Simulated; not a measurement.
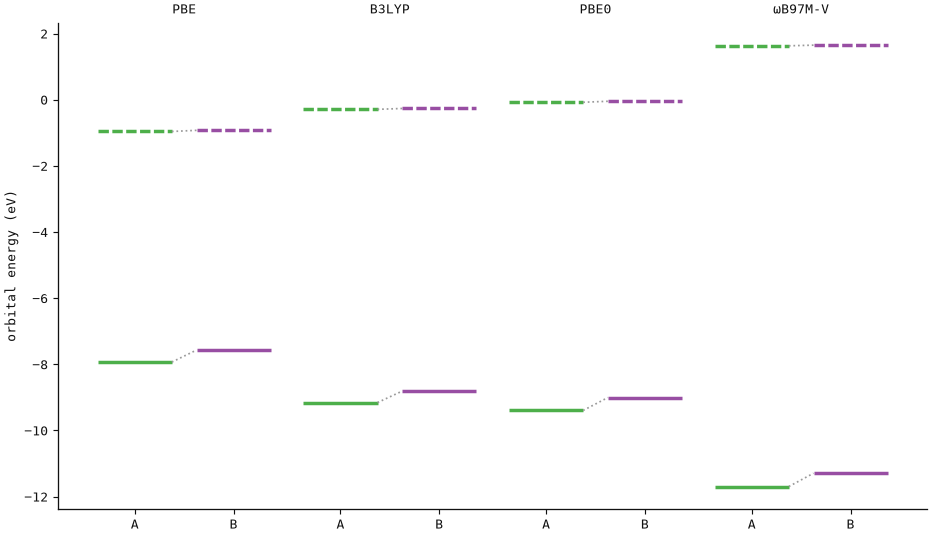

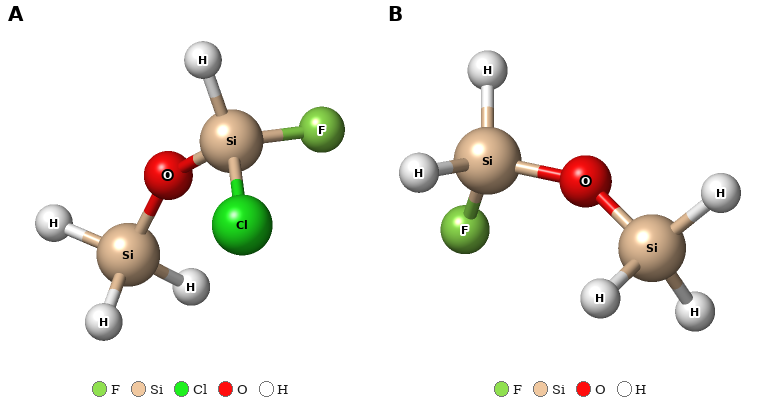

One change: A, Si₂H₄OClF (SMILES F[Si@H](Cl)O[SiH3]), becomes B, Si₂H₅OF (SMILES F[SiH2]O[SiH3]). Cl on Si is replaced by H. HOMO (solid) and LUMO (dashed) computed in def2-TZVPP at PBE0-D4/def2-TZVP geometries, both minima by their frequencies, gas phase. Empty levels above zero depend strongly on the basis.

What does the change do to HOMO and LUMO?

PBE: the HOMO rises by 0.36 eV, the LUMO rises by 0.03 eV, and the separation goes from 6.97 to 6.64 eV. B3LYP: the HOMO rises by 0.35 eV, the LUMO rises by 0.03 eV, and the separation goes from 8.87 to 8.55 eV. PBE0: the HOMO rises by 0.39 eV, the LUMO rises by 0.03 eV, and the separation goes from 9.32 to 8.96 eV. ωB97M-V: the HOMO rises by 0.40 eV, the LUMO rises by 0.02 eV, and the separation goes from 13.32 to 12.94 eV.

Do the functionals agree on the effect?

They agree on the direction for both levels; the HOMO shift lies between 0.35 and 0.40 eV and the LUMO shift between 0.02 and 0.03 eV, while the separations themselves differ by up to 6.4 eV between functionals.

Known limits of this run: one conformer of each flexible molecule.
